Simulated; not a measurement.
# RbIrAu: from a guess to a relaxed structure

Where does this trial cell of RbIrAu go when cell and atoms are let free?

Program: an electronic-structure code. Level of theory: DFT PBE, scalar-relativistic, plane waves, PAW. These are calculated values, not measurements.

### 1 The system as given

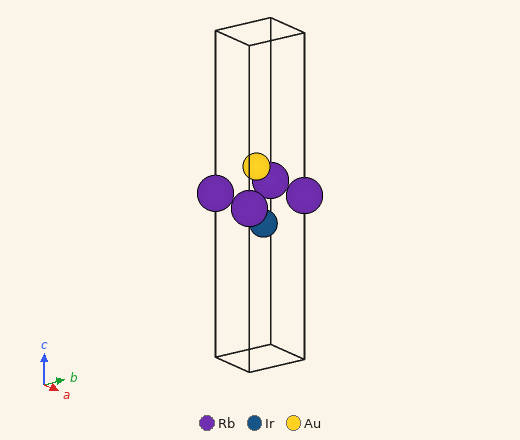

The starting structure, seen slightly off an axis (rubidium purple, iridium blue, gold amber). Atoms on the faces are drawn again on the opposite ones.

Coordinates:

```cif
data_structure
_symmetry_space_group_name_H-M 'P 1'
_symmetry_Int_Tables_number 1
_cell_length_a 4.8665
_cell_length_b 4.8665
_cell_length_c 18.0000
_cell_angle_alpha 90.000
_cell_angle_beta 90.000
_cell_angle_gamma 120.000
_cell_volume 369.19
loop_
_atom_site_label
_atom_site_type_symbol
_atom_site_fract_x
_atom_site_fract_y
_atom_site_fract_z
_atom_site_occupancy
Rb1 Rb 0.00000 0.00000 0.50167 1
Ir1 Ir 0.33333 0.66667 0.39860 1
Au1 Au 0.66667 0.33333 0.60140 1
```

The cell is invented: Janus sheet modelled on a layer of CeTe2, with Rb on the Ce sites and Ir on the Te sites. The dimensions are guesses.

It is a sheet, periodic along a and b, with vacuum along c; volumes and pressures of the box carry no meaning, and space groups named for it are those of the box.

### 2 Probe: one point on a coarse mesh

Input file input.yaml:

```yaml
crystal:
  lattice:
    - [4.86654903, 0.0, 0.0]
    - [-2.43327504, 4.21455526, 0.0]
    - [0.0, 0.0, 18.0]
  atoms:
    - { symbol: Rb, position: [0.0, 0.0, 0.50166667] }
    - { symbol: Ir, position: [0.33333333, 0.66666667, 0.39859507] }
    - { symbol: Au, position: [0.66666667, 0.33333333, 0.60140493] }
  periodic: [true, true, false]
basis:
  ecutwfc: 420
kpoints:
  mp_grid: { grid: [6, 6, 1] }
hamiltonian:
  xc: pbe
scf:
  occupations: { method: gaussian, width: 0.1 }
  lower_state_search: "off"
output:
  forces: true
  stress: true
  eigenvalues: true
```

The run is started by

```sh
$ dft run input.yaml --threads 1 --pin off --max-ram 2560MiB --backend cpu --events-out ev --progress --plain --runs-dir out
```

Standard output, cut to the lines that bear on the results:

```text
[...]
SCF converged after 12 iterations
Free energy (F): -28344.166153 eV
[...]
E sigma→0 (E₀):  -28344.096699 eV
Entropy (-TS):   -0.138908 eV (-46.303 meV/atom)
Fermi energy:    -5.738093 eV
[...]
--- Forces (eV/Å), atoms counted from 1 ---
  atom   1  Rb    -0.00000000    -0.00000000     0.16324660
  atom   2  Ir    -0.00000000    -0.00000000    -0.07774001
  atom   3  Au     0.00000000     0.00000000    -0.08552741
[...]
--- 2D stress c σ (N/m, compression-positive) ---
       -0.237660       0.000000       0.000000
        0.000000      -0.237660       0.000000
        0.000000       0.000000       0.000000
  P = ½ c Tr σ = -0.2377 N/m
--- Band table (eV; the first three rows and the last of 7) ---
[...]
```

Run time: 25 s. Hardware: 1 thread of Arm Neoverse N1, shared host; peak memory 0.64 GiB.

Read-out: largest force 0.16 eV/Å, gap on this mesh none (metal). A guess like this is first relaxed loosely on the coarse mesh.

### 3 Coarse relaxation

input.yaml: that of step 2 with these lines changed.

```diff
@@ -23 +23,6 @@
   eigenvalues: true
+relax:
+  adjacent_minimum: "off"
+  f_tol: 0.04
+  max_steps: 70
+  cell: { stress_2d_tol: 0.16 }
```

The run is started by

```sh
$ dft run input.yaml --threads 1 --pin off --max-ram 2560MiB --backend cpu --events-out ev --progress --plain --runs-dir out
```

Standard output:

```text
Warning: crystal.periodic: the lattice vector that does not repeat stood 0.000° off the slab's normal, 18.000 Å along it as the deck builds it. The run solves the slab on a vector along the normal, 31.101 Å long, with every atom where it was (on the deck's vector they left 14.35 Å outside them, and the widest stretch free of ions among them is 1.86 Å). A fractional position that the run reports is one of the run's cell, which starts as this one, and not of the deck's: it goes into a deck with that cell's vectors. The slab on that cell runs as it stands in a deck that lists each atom with its symbol and moment, types crystal.periodic and leaves out crystal.checkpoint, crystal.saddle_side, crystal.structure_sha256, crystal.space_group, crystal.setting, crystal.reduce_to_primitive, crystal.supercell, crystal.defects and each atom's wyckoff. Where those keys changed the vectors of the plane, lay the indices of each lattice_plane and lattice_line anew on these rows. Along the normal they count this vector already. An outside_sphere can name other atoms there (type this run's as sites). In the order of the run's atom list the slab is: crystal.lattice: [[4.86654903, 0.0, 0.0], [-2.43327504, 4.21455526, 0.0], [0.0, -0.0, 31.10115496]]; position: [0.0, 0.0, 0.2903429172200748]; position: [0.33333333, 0.6666666699999999, 0.23068954414161089]; position: [0.66666667, 0.3333333299999999, 0.3480670976342417];
Warning: the atoms were moved onto the symmetric positions of the space group found under crystal.symmetry.tolerance 1.0e-5 (fractional; no operation is sought that the atoms, as they stand in a round, miss by more than twice it, and no atom is moved by as much as it), and the run uses the moved positions. Before a round's move an operation carried an atom to 4.87e-8 Å from where it should land, the largest such distance. Atom 1 (counting from 0) moved farthest, by 2.81e-8 Å; the longest move in fractions of the cell, of whichever atom, is 4.7e-4 of the tolerance, in 1 round. To run the atoms as typed, lower crystal.symmetry.tolerance until the operations that they miss are no longer found, or set crystal.symmetry.detect: false (a key that needs symmetry detection or time reversal refuses this as the deck is read). The cell that the run holds for the slab and the positions used, fractions of it, in the order of the run's atom list, to be typed as slab_cell_height_set says: crystal.lattice: [[4.866549128875564, 3.031088911929379e-7, 0.0], [-2.4332748269377817, 4.214555022816822, 0.0], [0.0, 0.0, 31.10115496]]; position: [0.0, 0.0, 0.2903429172200748]; position: [0.3333333333333333, 0.6666666666666666, 0.23068954414161089]; position: [0.6666666666666666, 0.3333333333333333, 0.3480670976342417]; The lattice was moved too: crystal.lattice misses the space group found at crystal.symmetry.tolerance 1.0e-5 in a digit that the deck types, which is why this is a warning: making the lattice exact moves one of its numbers by a whole unit of that number's last typed decimal, or more. The operation that it misses by the most changes a squared length by the fraction 2.49e-7. The run uses the lattice that is a stretch of the typed one, with no rotation, onto the one that keeps every operation to a double's rounding (on a very oblique basis the stretch itself rounds by more); the deck's lattice vector that moved farthest moved by 3.19e-7 Å. To run the lattice as typed, set crystal.symmetry.tolerance under 5.41e-8, the least fraction by which an operation that the lattice misses changes a squared length (the same key also sets how far an atom may lie from its image, so lowering it can lose operations that the atoms keep only within it), or set crystal.symmetry.detect: false, as for the atoms. crystal.lattice made exact, in Å and degrees: [[4.866549128875564, 3.031088911929379e-7, 0.0], [-2.4332748269377817, 4.214555022816822, 0.0], [0.0, 0.0, 31.10115496]]. It is of the cell that the run set for the slab: pasted over the deck's crystal.lattice together with the atoms' positions on it (this notice's atoms.positions_frac where the atoms moved, else slab_cell_height_set's deck.positions_frac) it runs the same cell (given as lengths and angles, that cell in the form's own orientation, a rigid turn of the misfit's size from the one run here, for which a checkpoint.post_process_only pass over this run's state can be refused: where this run relaxes nothing, give such a pass this deck's own crystal.lattice, as typed; behind a relaxation, as crystal.lattice, the state's own cell, identity.cell in its checkpoint.json), and a matrix so pasted ends this notice, except on a very skew basis of the lattice, where the rounding of the pasted numbers themselves can read as a misfit: the cell is then moved again, and that move is told again. The lattice as run is in this notice's lattice.as_run_ang field (Run.prep()["deck_notices"] in Python, the deck_notice line of an events file, deck_notices of dft run --dry-run=json, or deck_notices in record.json in the deck's checkpoint.write directory).
Warning: RAYON_NUM_THREADS=1 ignored (pool sized by the plan → 1); use --threads N
crystal.periodic: the lattice vector that does not repeat stood 0.000° off the slab's normal, 18.000 Å along it as the deck builds it. The run solves the slab on a vector along the normal, 31.101 Å long, with every atom where it was (on the deck's vector they left 14.35 Å outside them, and the widest stretch free of ions among them is 1.86 Å). A fractional position that the run reports is one of the run's cell, which starts as this one, and not of the deck's: it goes into a deck with that cell's vectors. The slab on that cell runs as it stands in a deck that lists each atom with its symbol and moment, types crystal.periodic and leaves out crystal.checkpoint, crystal.saddle_side, crystal.structure_sha256, crystal.space_group, crystal.setting, crystal.reduce_to_primitive, crystal.supercell, crystal.defects and each atom's wyckoff. Where those keys changed the vectors of the plane, lay the indices of each lattice_plane and lattice_line anew on these rows. Along the normal they count this vector already. An outside_sphere can name other atoms there (type this run's as sites). In the order of the run's atom list the slab is: crystal.lattice: [[4.86654903, 0.0, 0.0], [-2.43327504, 4.21455526, 0.0], [0.0, -0.0, 31.10115496]]; position: [0.0, 0.0, 0.2903429172200748]; position: [0.33333333, 0.6666666699999999, 0.23068954414161089]; position: [0.66666667, 0.3333333299999999, 0.3480670976342417];
Engine: dft, aarch64-unknown-linux-gnu
Pseudopotentials: kind: paw
Pseudopotential: Rb, paw, valence charge 9, recommended cutoff 420 eV (normal), Rb.paw
Pseudopotential: Ir, paw, valence charge 17, recommended cutoff 420 eV (normal), Ir.paw
Pseudopotential: Au, paw, valence charge 19, recommended cutoff 420 eV (normal), Au.paw
Functional definition: PBE
  parameter kappa = 0.804
  parameter beta = 0.06672455060314922
  exchange = pbe_x(kappa = kappa, mu = beta*pi^2/3)
  correlation = pbe_c(beta = beta)
Crystal: 3 atoms, lattice volume = 637.895 Å³
Basis set: ecut = 420 eV, 12457 PW (Γ), exchange–correlation on 72×72×432 points (8 copies of the dense FFT grid, shifted against one another)
Bands: 27, of which v1, the nominal top of the filled ones, is band 23 counted from 1 (22 counted from 0)
Symmetry: 6 space group operations
Space group: P3m1 (ITA 156), of the structure as read, at distance tolerance 8.6e-5 Å
k-points: 7 of 36 (time reversal used)
Non-local potential: Rb, projectors of the file, l = 0: 3, l = 1: 2, l = 2: 2
Non-local potential: Ir, projectors of the file, l = 0: 3, l = 1: 2, l = 2: 2, l = 3: 1
Non-local potential: Au, projectors of the file, l = 0: 3, l = 1: 2, l = 2: 2, l = 3: 1
PAW form: soft (Blöchl's): semilocal exchange-correlation on the pseudo side does not see the compensation charge
PAW one-centre angular grid: Rb, 110 points (default); XC on 64 Gauss nodes
PAW one-centre angular grid: Ir, 590 points (default); XC on 64 Gauss nodes
PAW one-centre angular grid: Au, 590 points (default); XC on 64 Gauss nodes
Initial density: superposition of atomic densities (neutral atoms: chi_scale 0, normalization atom), corrected by the library's trained network
Initial wavefunctions: pseudopotential atomic-orbital guess
Functional: x = pbe(κ = 0.804, μ = 0.2195149727645171), c = pbe(β = 0.06672455060314922)
SCF iter   1: F=—  HF=-28344.199165 eV  |F-HF|=—  |Δ(HF+E_count)|=         —  Δρ=7.19e-3  dr2=1.30e0  ethr=1.77e-3  ⟨swp⟩=13.3  Hψ=1204  notcnv=0
preconditioner: auto → LDOS  [metal: Δε(μ)=0.020 eV  Ē_g=5.795 eV  σ=0.100 eV  W_gap=0.11  n_scr=70 (ndim 8)  ℏωp=7.6 eV  f_vac=0.766  D(μ)=33.14/eV (n_scr^D=336)  β→1.0]
SCF iter   2: F=—  HF=-28344.194737 eV  |F-HF|=—  |Δ(HF+E_count)|=   4.43e-3  Δρ=9.40e-3  dr2=4.78e-1  ethr=1.77e-3  ⟨swp⟩=2.0  Hψ=263  notcnv=0
SCF iter   3: F=—  HF=-28344.170390 eV  |F-HF|=—  |Δ(HF+E_count)|=   2.43e-2  Δρ=3.05e-3  dr2=2.82e-1  ethr=1.06e-3  ⟨swp⟩=1.1  Hψ=190  notcnv=0
SCF iter   4: F=—  HF=-28344.166838 eV  |F-HF|=—  |Δ(HF+E_count)|=   3.55e-3  Δρ=1.84e-3  dr2=1.40e-1  ethr=6.26e-4  ⟨swp⟩=1.0  Hψ=189  notcnv=0
SCF iter   5: F=—  HF=-28344.165333 eV  |F-HF|=—  |Δ(HF+E_count)|=   1.51e-3  Δρ=6.47e-4  dr2=2.72e-3  ethr=3.10e-4  ⟨swp⟩=1.3  Hψ=192  notcnv=0
SCF iter   6: F=—  HF=-28344.165950 eV  |F-HF|=—  |Δ(HF+E_count)|=   6.17e-4  Δρ=1.96e-4  dr2=6.47e-4  ethr=6.04e-6  ⟨swp⟩=1.1  Hψ=190  notcnv=0
SCF iter   7: F=—  HF=-28344.166121 eV  |F-HF|=—  |Δ(HF+E_count)|=   1.71e-4  Δρ=8.61e-5  dr2=2.80e-4  ethr=1.44e-6  ⟨swp⟩=1.3  Hψ=196  notcnv=0
SCF iter   8: F=—  HF=-28344.166134 eV  |F-HF|=—  |Δ(HF+E_count)|=   1.33e-5  Δρ=5.76e-5  dr2=5.40e-5  ethr=6.23e-7  ⟨swp⟩=1.1  Hψ=190  notcnv=0
SCF iter   9: F=—  HF=-28344.166150 eV  |F-HF|=—  |Δ(HF+E_count)|=   1.54e-5  Δρ=2.41e-5  dr2=8.99e-6  ethr=1.20e-7  ⟨swp⟩=1.7  Hψ=227  notcnv=0
SCF iter  10: F=—  HF=-28344.166153 eV  |F-HF|=—  |Δ(HF+E_count)|=   3.27e-6  Δρ=1.58e-5  dr2=2.18e-6  ethr=2.00e-8  ⟨swp⟩=2.0  Hψ=287  notcnv=0
SCF iter  11: F=—  HF=-28344.166153 eV  |F-HF|=—  |Δ(HF+E_count)|=   1.89e-7  Δρ=3.63e-6  dr2=1.96e-7  ethr=4.84e-9  ⟨swp⟩=2.6  Hψ=314  notcnv=0
iter 12 did not close the SCF: its close was put off until two iterations running show no level that it waits for move by more than its bar (scf_convergence_deferred on its scf_iter line)
SCF iter  12: F=-28344.166153 eV  HF=-28344.166153 eV  |F-HF|=1.62e-8  |Δ(HF+E_count)|=   3.49e-7  Δρ=3.03e-6  dr2=4.32e-8  ethr=2.22e-10  ⟨swp⟩=10.4  Hψ=996  notcnv=0
iter 13 did not close the SCF: its close was put off until two iterations running show no level that it waits for move by more than its bar (scf_convergence_deferred on its scf_iter line)
SCF iter  13: F=-28344.166153 eV  HF=-28344.166153 eV  |F-HF|=2.15e-8  |Δ(HF+E_count)|=   2.22e-9  Δρ=1.42e-6  dr2=2.53e-8  ethr=9.59e-11  ⟨swp⟩=2.3  Hψ=627  notcnv=0
SCF iter  14: F=-28344.166153 eV  HF=-28344.166153 eV  |F-HF|=1.26e-9  |Δ(HF+E_count)|=   3.62e-8  Δρ=1.14e-6  dr2=6.73e-9  ethr=5.63e-11  ⟨swp⟩=3.0  Hψ=594  notcnv=0
SCF 1 converged in 14 iterations: F = -28344.166153 eV  dr2 = 6.73e-9
relax step   1: F+E_penalty+E_count = -28344.16615332 eV  Δ(F+E_penalty+E_count) = +0.000e0 eV  max|allowed force component| = 1.633e-1 eV/Å  Δτ_max = 0.0000 Å  P = -0.238 N/m  Ω = 637.895 Å³  fix = [c, alpha, beta]  reactions: c -0.000 N/m  (14 SCF iters, dr2 threshold 1.00e-7 eV, accepted)
[... 15 lines left out ...]
relax step   2: F+E_penalty+E_count = -28344.17273695 eV  Δ(F+E_penalty+E_count) = -6.584e-3 eV  max|allowed force component| = 1.264e-1 eV/Å  Δτ_max = 0.0202 Å  P = -0.261 N/m  Ω = 633.812 Å³  energy of the carried Pulay correction = +7.049e-5 eV  fix = [c, alpha, beta]  reactions: c -0.000 N/m  (8 SCF iters, dr2 threshold 3.00e-7 eV, accepted)
[... 16 lines left out ...]
relax step   3: F+E_penalty+E_count = -28344.21871274 eV  Δ(F+E_penalty+E_count) = -4.598e-2 eV  max|allowed force component| = 2.469e-1 eV/Å  Δτ_max = 0.1957 Å  P = -0.549 N/m  Ω = 599.593 Å³  energy of the carried Pulay correction = +6.795e-4 eV  fix = [c, alpha, beta]  reactions: c -0.000 N/m  (11 SCF iters, dr2 threshold 3.00e-7 eV, accepted)
[... 16 lines left out ...]
relax step   4: F+E_penalty+E_count = -28344.31111105 eV  Δ(F+E_penalty+E_count) = -9.240e-2 eV  max|allowed force component| = 3.739e-1 eV/Å  Δτ_max = 0.1995 Å  P = -1.096 N/m  Ω = 568.386 Å³  energy of the carried Pulay correction = +1.265e-3 eV  fix = [c, alpha, beta]  reactions: c -0.000 N/m  (11 SCF iters, dr2 threshold 3.00e-7 eV, accepted)
[... 18 lines left out ...]
relax step   5: F+E_penalty+E_count = -28344.48279720 eV  Δ(F+E_penalty+E_count) = -1.717e-1 eV  max|allowed force component| = 4.683e-1 eV/Å  Δτ_max = 0.1953 Å  P = -1.871 N/m  Ω = 529.582 Å³  energy of the carried Pulay correction = +2.037e-3 eV  fix = [c, alpha, beta]  reactions: c -0.000 N/m  (14 SCF iters, dr2 threshold 3.00e-7 eV, accepted)
[... 23 lines left out ...]
relax step   6: F+E_penalty+E_count = -28344.80075150 eV  Δ(F+E_penalty+E_count) = -3.180e-1 eV  max|allowed force component| = 6.266e-1 eV/Å  Δτ_max = 0.1775 Å  P = -3.065 N/m  Ω = 474.436 Å³  energy of the carried Pulay correction = +3.228e-3 eV  fix = [c, alpha, beta]  reactions: c -0.000 N/m  (17 SCF iters, dr2 threshold 3.00e-7 eV, accepted)
Step failed. What follows is not a result of the run: it is the report of the last solve that finished, which converged after 17 SCF iterations.
Free energy (F): -28344.800751 eV
Harris-Foulkes:  -28344.800751 eV  (|F-HF|=6.14e-9)
Internal energy: -28344.692948 eV  (E = F + TS)
E sigma→0 (E₀):  -28344.746850 eV
Entropy (-TS):   -0.107803 eV (-35.934 meV/atom)
Fermi energy:    -5.875118 eV
--- Per-component energies (eV) ---
  E_band       = -1394.635656
  E_kinetic    = 1419.706771
  E_local      = -68159.637209  (includes V_loc(G=0)·N_el)
  E_nonlocal   = 325.282246
  E_hartree    = 33177.985478
  E_xc         = -618.315696
  E_vxc        = -700.333309  (∫ρ·V_xc dr)
  E_paw        = -21550.970829  (= ΣΔE_a)
  E_vpaw       = -635.624529  (= ΣTr[D̂ρ^β])
  E_aug_tail   = 0.000774  (compensation charges beyond the density's cutoff)
  E_ewald      = 27061.255517
  E_smearing   = -0.107803  (= −TS)
  E_closure    = -0.000000  (closes the sum)
  Σ components = -28344.800751   (vs F -28344.800751, Δ=0.00e0)
--- Forces (eV/Å), atoms counted from 1 ---
  atom   1  Rb     0.00000000    -0.00000000    -0.62662846
  atom   2  Ir     0.00000000     0.00000000     0.18146247
  atom   3  Au     0.00000000     0.00000000     0.44515447
  max |Σ_I F_I| component: 1.15e-5 eV/Å
--- 2D stress c σ (N/m, compression-positive) ---
       -3.076012       0.000000      -0.000000
        0.000000      -3.076012       0.000000
       -0.000000       0.000000      -0.000000
  P = ½ c Tr σ = -3.0760 N/m
--- Band table (eV; the first three rows and the last of 7) ---
  k-point 0: bands = ["-108.8815", "-96.0617", "-60.3641", "-60.3542", "-60.3542", "-53.0385", "-53.0385", "-52.8391", "-31.9539", "-16.1127", "-15.9499", "-15.9499", "-8.0802", "-7.7613", "-7.5739", "-7.5739", "-7.4695", "-7.4695", "-7.3386", "-6.2151", "-6.2151", "-6.0521", "-5.8415", "-5.8415", "-3.5513", "-1.8702", "-0.2684"]
[... 3 lines left out ...]
  the weakly bound empty levels are not read free of the cell's end (walk_step)
End of that report.
Error: this geometry's ions and any external_charges that add to its thickness leave 10.39 Å inside the cut of a slab, less than keeps its energies, forces and levels apart from the length of the vector that does not repeat. The run stands on 31.1 Å: of a walk, start a new run from the last geometry that it wrote, on the cell written with it and without its state (checkpoint.read): that run sets the vector longer where half of it is under 11.4 Å longer than that thickness; else type it 34.2 Å high, and each fraction along it times the written length over the new; of a band, list its images (neb.initial_path)
```

It took 3.1 min on 1 thread of Arm Neoverse N1, shared host; peak memory 0.68 GiB.

The run ended with an error.

### 4 Another rough relaxation

The last step of the unfinished run is taken as the new start.

Input file input.yaml:

```yaml
crystal:
  lattice:
    - [4.1969624271, 2.614e-07, 0.0]
    - [-2.0984814399, 3.6346759499, 0.0]
    - [0.0, 0.0, 31.10115496]
  atoms:
    - { symbol: Rb, position: [1.0, 1.0, 0.2980412934] }
    - { symbol: Ir, position: [0.3333333333, 0.6666666667, 0.205418665] }
    - { symbol: Au, position: [0.6666666667, 0.3333333333, 0.3656396006] }
  periodic: [true, true, false]
basis:
  ecutwfc: 420
kpoints:
  mp_grid: { grid: [6, 6, 1] }
hamiltonian:
  xc: pbe
scf:
  occupations: { method: gaussian, width: 0.1 }
  lower_state_search: "off"
output:
  forces: true
  stress: true
  eigenvalues: true
relax:
  adjacent_minimum: "off"
  f_tol: 0.04
  max_steps: 70
  cell: { stress_2d_tol: 0.16 }
```

The run is started by

```sh
$ dft run input.yaml --threads 1 --pin off --max-ram 2560MiB --backend cpu --events-out ev --progress --plain --runs-dir out
```

Standard output, cut to the lines that bear on the results:

```text
[...]
relax step  12: F+E_penalty+E_count = -28348.82712590 eV  Δ(F+E_penalty+E_count) = +4.069e-3 eV  max|allowed force component| = 3.196e-2 eV/Å  Δτ_max = 0.0000 Å  P = +0.108 N/m  Ω = 237.958 Å³  fix = [c, alpha, beta]  reactions: c +0.000 N/m  stress off target by 1.08e-1 N/m on what of [...]
SCF converged after 8 iterations
Free energy (F): -28348.827126 eV
[...]
E sigma→0 (E₀):  -28348.815520 eV
[...]
  cell:  # Å, volume = 237.9577 Å³
    - [2.852620441938798, 1.7765876344015903e-7, 1.147870739918865e-81]
    - [-1.4263103748264014, 2.4704416812444094, 6.461396812659165e-82]
    - [9.235043203559834e-81, 1.1334488235297304e-80, 33.766112291863564]
  atoms:
    - { symbol: Rb, position: [1.0, 1.0, 0.2630191906661427] }
    - { symbol: Ir, position: [0.3333333333333333, 0.6666666666666666, 0.18203899611921692] }
    - { symbol: Au, position: [0.6666666666666667, 0.3333333333333333, 0.3554485409802747] }
```

It took 5.5 min on 1 thread of Arm Neoverse N1, shared host; peak memory 0.6 GiB.

[end of part 1 of 2]
